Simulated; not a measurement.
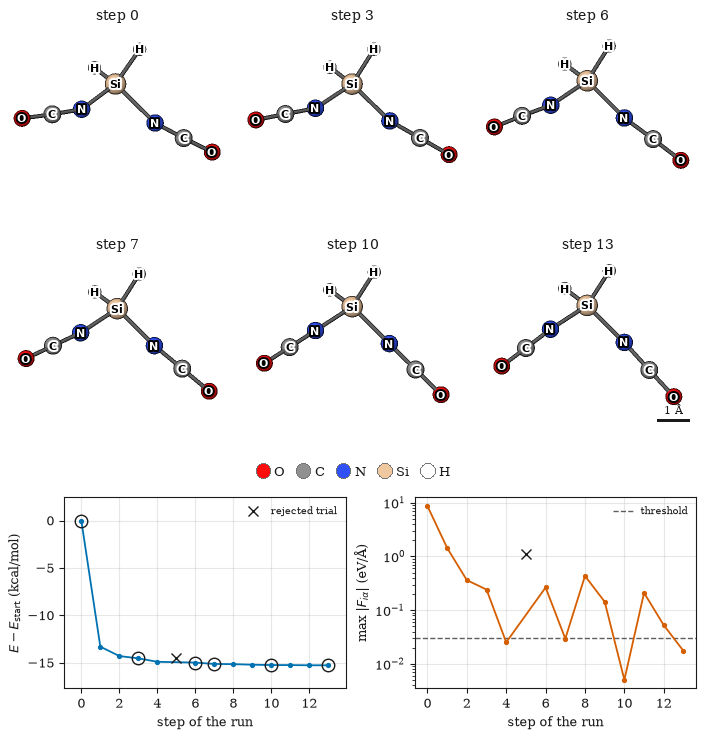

Frames of a relaxation of C2H2N2O2Si (coarse preliminary run), marked on the history of the run. Style: ball-and-stick. Shown at a tilt.

The start comes from a force field.

The calculation used an electronic-structure code, RKS PBE-D4/def2-SVP. (force threshold 0.03 eV/Å; at most 200 steps)

Q: What happens along the run?

A: The largest moves after the best rigid fit, 0.66 Å, are those of O atoms. By element the largest moves are O 0.66 Å, N 0.32 Å, H 0.27 Å, Si 0.25 Å, C 0.20 Å. Near-neighbour distances that change, for instance: N–Si 1.809 → 1.722 Å, C–N 1.139 → 1.210 Å, N–Si 1.673 → 1.722 Å, H–Si 1.451 → 1.496 Å. Among the angles between lasting bonds that change: Si–N–C 158.7° → 176.4°, C–N–Si 160.4° → 176.5°, N–Si–N 105.8° → 109.6°. Over 12 accepted moves (13 points after the start) the energy falls by 15.3 kcal/mol. Largest force component: 8.6 eV/Å at the start, 0.018 eV/Å at the end. The line search rejected the trial step at point 5 of the run, counted from 0. The forces were under the threshold at step 4 (counted from 0), but the run went on from there. The run took 25 s on 4 threads of Arm Neoverse N1, with other jobs on the host. From step 0 to 3: an O atom moves most (0.10 Å), energy −14.5 kcal/mol. From step 3 to 6: O atoms move most (0.25 Å), energy −0.45 kcal/mol. From step 6 to 7: an O atom moves most (0.10 Å), energy −0.14 kcal/mol. From step 7 to 10: O atoms move most (0.18 Å), energy −0.11 kcal/mol. From step 10 to 13: O atoms move most (0.12 Å), energy −0.03 kcal/mol.

```
step  E − E(0), kcal/mol  largest force component, eV/Å      note
   0                0.00                         8.6461          
   1              -13.30                         1.4394          
   2              -14.29                         0.3626          
   3              -14.53                         0.2422          
   4              -14.90                         0.0253          
   5              -14.54                         1.1183  rejected
   6              -14.98                         0.2649          
   7              -15.12                         0.0295          
   8              -15.14                         0.4338          
   9              -15.20                         0.1437          
  10              -15.24                         0.0051          
  11              -15.24                         0.2101          
  12              -15.26                         0.0527          
  13              -15.27                         0.0175
```
